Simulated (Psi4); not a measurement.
## Run report: SiH2Cl2, energy and gradient calculation

The run: energy and gradient calculation of SiH2Cl2, multiplicity 3. Method and program: r2SCAN/6-311+G**, UKS (Psi4 1.11).

The run did not end well. The geometry is that of the parent species in another charge or spin state. The geometry comes from this level: PBE0-D4/def2-TZVP.

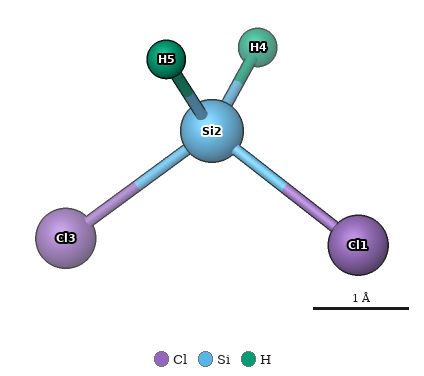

**Figure 1.** The structure as given in the input (ball-and-stick view, seen at a tilt; atoms are numbered from 1 in the order of the input).

## Input file (input.in)
```
memory 1600 MB

molecule molecule1 {
  0 3
  Cl    -1.036100    -0.393400     1.609300
  Si     0.136800    -0.071700    -0.028900
  Cl    -0.799200     1.196800    -1.324000
  H      0.352000    -1.362200    -0.711200
  H      1.396500     0.556600     0.413400
  units angstrom
  symmetry c1
  no_reorient
  no_com
}

set basis 6-311+G**
set reference uks
set puream true
set e_convergence 1e-09
set d_convergence 1e-06
set scf_type pk
set dft_radial_points 99
set dft_spherical_points 590
set maxiter 150
set level_shift 0.3
set level_shift_cutoff 1e-09

result = gradient('r2scan')
```

Hardware: 1 thread of Intel Xeon @ 2.90GHz (Ice Lake), 64 GiB of memory available, shared host.

Launch command:
```bash
psi4 input.in input.out -n 1
```

## What the program printed
```
Psi4 1.11 release

gradient() will perform analytic gradient computation.

   => Loading Basis Set <=

    Name: 6-311+G**
    Role: ORBITAL
    Keyword: BASIS

         ---------------------------------------------------------
                                   SCF
                              UKS Reference
                        1 Threads,   1525 MiB Core
         ---------------------------------------------------------

  ==> Geometry <==

    Molecular point group: c1
    Full point group: C1

    Geometry (in Angstrom), charge = 0, multiplicity = 3:

       Center              X                  Y                   Z               Mass
    ------------   -----------------  -----------------  -----------------  -----------------
         CL          -1.036100000000    -0.393400000000     1.609300000000    34.968852682000
         SI           0.136800000000    -0.071700000000    -0.028900000000    27.976926534650
         CL          -0.799200000000     1.196800000000    -1.324000000000    34.968852682000
         H            0.352000000000    -1.362200000000    -0.711200000000     1.007825032230
         H            1.396500000000     0.556600000000     0.413400000000     1.007825032230

  Running in c1 symmetry.

  Rotational constants: A =      0.21823  B =      0.08485  C =      0.06247 [cm^-1]
  Rotational constants: A =   6542.36881  B =   2543.64893  C =   1872.91975 [MHz]
  Nuclear repulsion =  191.963420987880852

  Charge       = 0
  Multiplicity = 3
  Electrons    = 50
  Nalpha       = 26
  Nbeta        = 24

  ==> Algorithm <==

  SCF Algorithm Type is PK.
  DIIS enabled.
  MOM disabled.
  Fractional occupation disabled.
  Guess Type is SAD.
  Energy threshold   = 1.00e-09
  Density threshold  = 1.00e-06
  Integral threshold = 1.00e-12

  ==> Primary Basis <==

  Basis Set: 6-311+G**
    Blend: 6-311+G**
    Number of shells: 50
    Number of basis functions: 102
    Number of Cartesian functions: 105
    Spherical Harmonics?: true
    Max angular momentum: 2

  ==> DFT Potential <==

   => LibXC <=

    Version 7.1.2

   => Composite Functional: R2SCAN <=

    r2SCAN Meta-GGA XC Functional  (0.1021/acs.jpclett.0c02405)

    Deriv               =              1
    GGA                 =           TRUE
    Meta                =           TRUE

    Exchange Hybrid     =          FALSE
    MP2 Hybrid          =          FALSE

   => Exchange Functionals <=

    1.0000   XC_MGGA_X_R2SCAN

   => Correlation Functionals <=

    1.0000   XC_MGGA_C_R2SCAN

   => LibXC Density Thresholds  <==

    XC_MGGA_C_R2SCAN:  1.00E-15
    XC_MGGA_X_R2SCAN:  1.00E-11

   => Molecular Quadrature <=

    Radial Scheme          =       TREUTLER
    Pruning Scheme         =           NONE
    Nuclear Scheme         =       TREUTLER

    Blocking Scheme        =         OCTREE
    BS radius alpha        =              1
    Pruning alpha          =              1
    Radial Points          =             99
    Spherical Points       =            590
    Total Points           =         281762
    Total Blocks           =           2145
    Max Points             =            256
    Max Functions          =             93
    Weights Tolerance      =       1.00E-15

  ==> Integral Setup <==

  Using in-core PK algorithm.
   Calculation information:
      Number of atoms:                   5
      Number of AO shells:              50
      Number of primitives:             89
      Number of atomic orbitals:       105
      Number of basis functions:       102

      Integral cutoff                 1.00e-12
      Number of threads:                 1

  Performing in-core PK
  Using 27599262 doubles for integral storage.
  We computed 655837 shell quartets total.
  Whereas there are 813450 unique shell quartets.

  ==> DiskJK: Disk-Based J/K Matrices <==

    J tasked:                  Yes
    K tasked:                   No
    wK tasked:                  No
    Memory [MiB]:              825
    Schwarz Cutoff:          1E-12

  Cached 20.0% of DFT collocation blocks in 0.291 [GiB].

  Minimum eigenvalue in the overlap matrix is 2.9080567302E-03.
  Reciprocal condition number of the overlap matrix is 4.2954471192E-04.
    Using symmetric orthogonalization.

  ==> Pre-Iterations <==

  SCF Guess: Superposition of Atomic Densities via on-the-fly atomic UHF (no occupation information).

   -------------------------
    Irrep   Nso     Nmo
   -------------------------
     A        102     102
   -------------------------
    Total     102     102
   -------------------------

  ==> Iterations <==

                        Total Energy        Delta E     RMS |[F,P]|

   @UKS iter SAD: -1210.98523534450237   -1.21099e+03   0.00000e+00
   @UKS iter   1: -1210.76277531550272    2.22460e-01   4.55694e-03 ADIIS/DIIS/SHIFT
   @UKS iter   2: -1210.83761663375321   -7.48413e-02   2.27470e-03 ADIIS/DIIS/SHIFT
   @UKS iter   3: -1210.85157440485091   -1.39578e-02   4.38553e-04 ADIIS/DIIS/SHIFT
   @UKS iter   4: -1210.85286635241869   -1.29195e-03   9.97523e-05 DIIS/SHIFT
   @UKS iter   5: -1210.85299600039116   -1.29648e-04   4.53332e-05 DIIS/SHIFT
   @UKS iter   6: -1210.85304827228356   -5.22719e-05   2.52140e-05 DIIS/SHIFT
   @UKS iter   7: -1210.85307267312055   -2.44008e-05   1.73821e-05 DIIS/SHIFT
   @UKS iter   8: -1210.85308596864729   -1.32955e-05   1.25366e-05 DIIS/SHIFT
   @UKS iter   9: -1210.85309323257229   -7.26392e-06   9.41647e-06 DIIS/SHIFT
[... 131 lines of further cycles ...]
   @UKS iter 141: -1210.86551971205427   -1.61415e-04   1.76496e-04 ADIIS/DIIS/SHIFT
   @UKS iter 142: -1210.86573300139730   -2.13289e-04   1.69396e-04 ADIIS/DIIS/SHIFT
   @UKS iter 143: -1210.86592621887098   -1.93217e-04   1.66804e-04 ADIIS/DIIS/SHIFT
   @UKS iter 144: -1210.86613370096006   -2.07482e-04   1.55534e-04 ADIIS/DIIS/SHIFT
   @UKS iter 145: -1210.86634835464088   -2.14654e-04   1.34832e-04 ADIIS/DIIS/SHIFT
   @UKS iter 146: -1210.86649180817858   -1.43454e-04   1.42016e-04 ADIIS/DIIS/SHIFT
   @UKS iter 147: -1210.86660117875977   -1.09371e-04   1.59257e-04 ADIIS/DIIS/SHIFT
   @UKS iter 148: -1210.86675963416451   -1.58455e-04   1.49579e-04 ADIIS/DIIS/SHIFT
   @UKS iter 149: -1210.86683188485063   -7.22507e-05   1.73382e-04 ADIIS/DIIS/SHIFT
   @UKS iter 150: -1210.86694313986709   -1.11255e-04   1.76558e-04 ADIIS/DIIS/SHIFT

PsiException: Could not converge SCF iterations in 150 iterations.

  Failed to converge.

psi4.driver.p4util.exceptions.SCFConvergenceError: Could not converge SCF iterations in 150 iterations.

Printing out the relevant lines from the Psithon --> Python processed input file:
    core.set_global_option("DFT_RADIAL_POINTS", 99)
    core.set_global_option("DFT_SPHERICAL_POINTS", 590)
    core.set_global_option("MAXITER", 150)
    core.set_global_option("LEVEL_SHIFT", 0.3)
    core.set_global_option("LEVEL_SHIFT_CUTOFF", 1e-09)
--> result = gradient('r2scan')

!-------------------------------------------------------!
!                                                       !
!  Could not converge SCF iterations in 150 iterations. !
!                                                       !
!-------------------------------------------------------!

    Psi4 run time: 0:07:40.75
```

## Outcome

| quantity | value |
| --- | --- |
| outcome | not converged |
| wall time | 7.7 min |
| peak memory | 0.73 GiB |

The run did not converge: “Could not converge SCF iterations in 150 iterations.” Its last values are not results. Further notes kept with the run: occupations held by overlap or a lasting level shift; may not be the lowest state.
